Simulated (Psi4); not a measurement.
**CF3: single-point calculation**

CF3, multiplicity 2, computed with PBE0/def2-SVP, UKS (Psi4 1.11).

The geometry comes from this level: PBE0-D4/def2-TZVP.

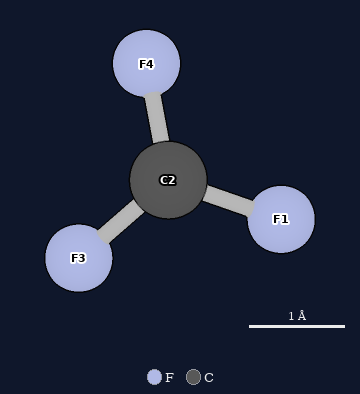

The input geometry (ball-and-stick view, seen on its broad side; atoms are numbered from 1 in the order of the input). Bond lengths as drawn: C–F 1.31 Å.

## The input (cf3.inp)
```
memory 1600 mb

molecule system {
  0 2
  F     -2.31963882     0.04705418     0.50153331
  C     -0.07464418    -0.11243870    -0.54178448
  F      1.24514054    -1.97457483     0.42953475
  F      1.14914246     2.03995935    -0.38909461
  units au
  symmetry c1
}

set globals {
  basis                def2-SVP
  reference            uks
  puream               true
  scf_type             pk
  dft_radial_points    150
  dft_spherical_points 974
  maxiter              100
}

energy_value, wavefunction = energy("pbe0", return_wfn=True)
```

Hardware: 1 thread of Intel Xeon @ 2.90GHz (Ice Lake), 12 GiB of memory available, shared host.

Launch command:
```bash
psi4 -i cf3.inp -o cf3.out -n 1
```

## Output
```
Psi4 1.11 release

   => Loading Basis Set <=

    Name: DEF2-SVP
    Role: ORBITAL
    Keyword: BASIS

         ---------------------------------------------------------
                                   SCF
                              UKS Reference
                        1 Threads,   1525 MiB Core
         ---------------------------------------------------------

  ==> Geometry <==

    Molecular point group: c1
    Full point group: C1

    Geometry (in Bohr), charge = 0, multiplicity = 2:

       Center              X                  Y                   Z               Mass
    ------------   -----------------  -----------------  -----------------  -----------------
         F           -2.327210216178     0.035649165659     0.446526355535    18.998403162730
         C           -0.082215576178    -0.123843714341    -0.596791434465    12.000000000000
         F            1.237569143822    -1.985979844341     0.374527795535    18.998403162730
         F            1.141571063822     2.028554335659    -0.444101564465    18.998403162730

  Running in c1 symmetry.

  Rotational constants: A =      0.36476  B =      0.36467  C =      0.18864 [cm^-1]
  Rotational constants: A =  10935.35879  B =  10932.44684  C =   5655.21106 [MHz]
  Nuclear repulsion =  124.596026562554357

  Charge       = 0
  Multiplicity = 2
  Electrons    = 33
  Nalpha       = 17
  Nbeta        = 16

  ==> Algorithm <==

  SCF Algorithm Type is PK.
  DIIS enabled.
  MOM disabled.
  Fractional occupation disabled.
  Guess Type is SAD.
  Energy threshold   = 1.00e-06
  Density threshold  = 1.00e-06
  Integral threshold = 1.00e-12

  ==> Primary Basis <==

  Basis Set: DEF2-SVP
    Blend: DEF2-SVP
    Number of shells: 24
    Number of basis functions: 56
    Number of Cartesian functions: 60
    Spherical Harmonics?: true
    Max angular momentum: 2

  ==> DFT Potential <==

   => LibXC <=

    Version 7.1.2

   => Composite Functional: PBE0 <=

    PBE0 Hyb-GGA Exchange-Correlation Functional

    Deriv               =              1
    GGA                 =           TRUE
    Meta                =          FALSE

    Exchange Hybrid     =           TRUE
    MP2 Hybrid          =          FALSE

   => Exchange Functionals <=

    0.7500   Perdew, Burke & Ernzerhof

   => Exact (HF) Exchange <=

    0.2500               HF

   => Correlation Functionals <=

    1.0000   Perdew, Burke & Ernzerhof

   => LibXC Density Thresholds  <==

    XC_HYB_GGA_XC_PBEH:  1.00E-15

   => Molecular Quadrature <=

    Radial Scheme          =       TREUTLER
    Pruning Scheme         =           NONE
    Nuclear Scheme         =       TREUTLER

    Blocking Scheme        =         OCTREE
    BS radius alpha        =              1
    Pruning alpha          =              1
    Radial Points          =            150
    Spherical Points       =            974
    Total Points           =         555614
    Total Blocks           =           3934
    Max Points             =            256
    Max Functions          =             55
    Weights Tolerance      =       1.00E-15

  ==> Integral Setup <==

  Using in-core PK algorithm.
   Calculation information:
      Number of atoms:                   4
      Number of AO shells:              24
      Number of primitives:             48
      Number of atomic orbitals:        60
      Number of basis functions:        56

      Integral cutoff                 1.00e-12
      Number of threads:                 1

  Performing in-core PK
  Using 2548812 doubles for integral storage.
  We computed 43873 shell quartets total.
  Whereas there are 45150 unique shell quartets.

  ==> DiskJK: Disk-Based J/K Matrices <==

    J tasked:                  Yes
    K tasked:                  Yes
    wK tasked:                  No
    Memory [MiB]:              354
    Schwarz Cutoff:          1E-12

  Cached 100.0% of DFT collocation blocks in 0.771 [GiB].

  Minimum eigenvalue in the overlap matrix is 2.2641310194E-02.
  Reciprocal condition number of the overlap matrix is 6.3195196079E-03.
    Using symmetric orthogonalization.

  ==> Pre-Iterations <==

  SCF Guess: Superposition of Atomic Densities via on-the-fly atomic UHF (no occupation information).

   -------------------------
    Irrep   Nso     Nmo
   -------------------------
     A         56      56
   -------------------------
    Total      56      56
   -------------------------

  ==> Iterations <==

                        Total Energy        Delta E     RMS |[F,P]|

   @UKS iter SAD:  -336.78756099912908   -3.36788e+02   0.00000e+00
   @UKS iter   1:  -336.93979770622303   -1.52237e-01   6.60821e-03 DIIS/ADIIS
   @UKS iter   2:  -336.91155309485464    2.82446e-02   8.45922e-03 DIIS/ADIIS
   @UKS iter   3:  -336.98168480552891   -7.01317e-02   4.95991e-04 DIIS/ADIIS
   @UKS iter   4:  -336.98202777951138   -3.42974e-04   1.12209e-04 DIIS/ADIIS
   @UKS iter   5:  -336.98205319074731   -2.54112e-05   3.43345e-05 DIIS
   @UKS iter   6:  -336.98205556823098   -2.37748e-06   7.46399e-06 DIIS
   @UKS iter   7:  -336.98205576536429   -1.97133e-07   1.70187e-06 DIIS
   @UKS iter   8:  -336.98205577168289   -6.31860e-09   9.39044e-07 DIIS
  Energy and wave function converged.

  ==> Post-Iterations <==

   Electrons on quadrature grid:
      Nalpha   =   17.0000000030 ; deviation = 2.954e-09
      Nbeta    =   16.0000000016 ; deviation = 1.600e-09
      Ntotal   =   33.0000000046 ; deviation = 4.554e-09

   @Spin Contamination Metric:   1.601922277E-03
   @S^2 Expected:                7.500000000E-01
   @S^2 Observed:                7.516019223E-01
   @S   Expected:                5.000000000E-01
   @S   Observed:                5.000000000E-01

    Orbital Energies [Eh]
    ---------------------

    Alpha Occupied:

       1A    -24.834506     2A    -24.834476     3A    -24.834456
       4A    -10.485020     5A     -1.364291     6A     -1.273715
       7A     -1.273657     8A     -0.732055     9A     -0.639157
      10A     -0.639133    11A     -0.608697    12A     -0.512451
      13A     -0.512434    14A     -0.479571    15A     -0.479543
      16A     -0.452369    17A     -0.282113

    Alpha Virtual:

      18A      0.187524    19A      0.191951    20A      0.192043
      21A      0.338109    22A      0.427998    23A      0.459466
      24A      0.459504    25A      1.061692    26A      1.061730
      27A      1.095718    28A      1.107741    29A      1.107769
      30A      1.264111    31A      1.322561    32A      1.359559
      33A      1.359617    34A      1.560460    35A      1.560474
      36A      1.678080    37A      1.705431    38A      1.705466
      39A      1.837113    40A      2.001554    41A      2.001703
      42A      2.985357    43A      3.013211    44A      3.013222
      45A      3.020053    46A      3.022366    47A      3.026286
      48A      3.026309    49A      3.169369    50A      3.169450
      51A      3.324509    52A      3.541447    53A      3.541529
      54A      3.721757    55A      3.866639    56A      3.866732

    Beta Occupied:

       1A    -24.830721     2A    -24.830693     3A    -24.830674
       4A    -10.466543     5A     -1.354142     6A     -1.265025
       7A     -1.264968     8A     -0.715674     9A     -0.629745
      10A     -0.629722    11A     -0.566108    12A     -0.501961
      13A     -0.501945    14A     -0.469112    15A     -0.469081
      16A     -0.449444

    Beta Virtual:

      17A     -0.073894    18A      0.199275    19A      0.223548
      20A      0.223638    21A      0.363448    22A      0.473598
      23A      0.473639    24A      0.478958    25A      1.067036
      26A      1.067074    27A      1.100788    28A      1.118624
      29A      1.118653    30A      1.282674    31A      1.324104
      32A      1.366160    33A      1.366220    34A      1.584870
      35A      1.584889    36A      1.719106    37A      1.719140
      38A      1.727054    39A      1.862748    40A      2.027052
      41A      2.027200    42A      2.988979    43A      3.018165
      44A      3.018174    45A      3.026506    46A      3.028333
      47A      3.032324    48A      3.032348    49A      3.183163
      50A      3.183247    51A      3.334504    52A      3.552170
      53A      3.552254    54A      3.731179    55A      3.876120
      56A      3.876213

    Final Occupation by Irrep:
              A
    DOCC [    16 ]
    SOCC [     1 ]
    NA   [    17 ]
    NB   [    16 ]

  @UKS Final Energy:  -336.98205577168289

   => Energetics <=

    Nuclear Repulsion Energy =            124.5960265625543570
    One-Electron Energy =                -715.4594901910070348
    Two-Electron Energy =                 281.5109290783492497
    DFT Exchange-Correlation Energy =     -27.6295212215794521
    Empirical Dispersion Energy =           0.0000000000000000
    VV10 Nonlocal Energy =                  0.0000000000000000
    Total Energy =                       -336.9820557716828944

  UHF NO Occupations:
  HONO-2 :   15  A 1.9999030
  HONO-1 :   16  A 1.9995338
  HONO-0 :   17  A 1.0000000
  LUNO+0 :   18  A 0.0004662
  LUNO+1 :   19  A 0.0000970
  LUNO+2 :   20  A 0.0000970
  LUNO+3 :   21  A 0.0000518

Computation Completed

Properties will be evaluated at   0.000000,   0.000000,   0.000000 [a0]

Properties computed using the SCF density matrix

 Multipole Moments:

 ------------------------------------------------------------------------------------
     Multipole            Electronic (a.u.)      Nuclear  (a.u.)        Total (a.u.)
 ------------------------------------------------------------------------------------

 L = 1.  Multiply by 2.5417464519 to convert [e a0] to [Debye]
 Dipole X            :          0.0134684           -0.0259235           -0.0124552
 Dipole Y            :          0.0198665           -0.0390494           -0.0191828
 Dipole Z            :          0.0971815           -0.1881753           -0.0909938
 Magnitude           :                                                    0.0938242

 ------------------------------------------------------------------------------------

	total time  =         15 seconds =       0.25 minutes

    Psi4 run time: 0:00:14.87
```

## Results in brief

- outcome: converged
- total energy: −336.982056 hartree
- basis functions: 56
- ⟨S²⟩: 0.752
- dipole moment: 0.24 D
- wall time: 17 s
- peak memory: 1.1 GiB
